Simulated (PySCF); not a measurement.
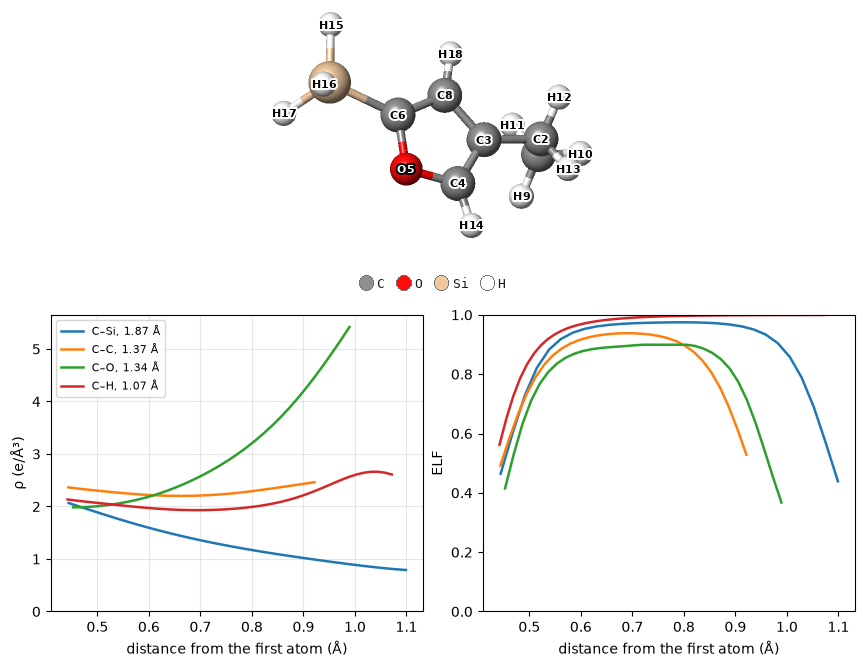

C$_{6}$H$_{10}$OSi (SMILES CCc1coc([SiH3])c1). Total electron density and ELF along straight lines between neighbouring atoms. The curves leave out the atomic cores. The structure is drawn too.

Geometry: GFN2-xTB.

Level of theory: CAM-B3LYP/def2-SVPD, SCF density, gas phase in PySCF 2.14.0.

```csv
atom,x (Å),y (Å),z (Å)
C,-2.6059,-0.5982,-0.9814
C,-2.0599,-0.1453,0.3734
C,-0.6288,0.2647,0.2646
C,-0.1363,1.5107,0.0030
O,1.2043,1.5006,-0.0446
C,1.6139,0.2277,0.1836
Si,3.4567,-0.0924,0.2177
C,0.5147,-0.5653,0.3754
H,-2.5407,0.2122,-1.7040
H,-3.6467,-0.9001,-0.8896
H,-2.0311,-1.4407,-1.3587
H,-2.1460,-0.9642,1.0908
H,-2.6525,0.6961,0.7393
H,-0.6293,2.4503,-0.1555
H,3.6446,-1.5186,0.4830
H,4.0659,0.7106,1.2803
H,4.0440,0.2761,-1.0719
H,0.5242,-1.6178,0.5762
```

### Compare the contacts.

C–Si (1.87 Å): the density is about 0.97 e/Å³ at the midpoint; the ELF peaks at about 1 between the atoms (localised, covalent bonding).
C–C (1.37 Å): the density is about 2.2 e/Å³ at the midpoint; the ELF peaks at about 0.95 between the atoms, as expected for a covalent bond.
C–O (1.34 Å): ρ at the midpoint is about 2.4 e/Å³; the ELF peaks at about 0.90 between the atoms (a polar covalent bond).
C–H (1.07 Å): the density is about 2 e/Å³ at the midpoint; the ELF climbs to about 1 towards the hydrogen, as it does in any bond to H; an ordinary covalent bond to hydrogen.

Timing: the TDDFT CAM-B3LYP/def2-SVPD run behind this (18 atoms in its input) took 79 s of wall time on one thread of Arm Neoverse V2, with a peak memory of 1.2 GiB. The host was shared with other jobs.
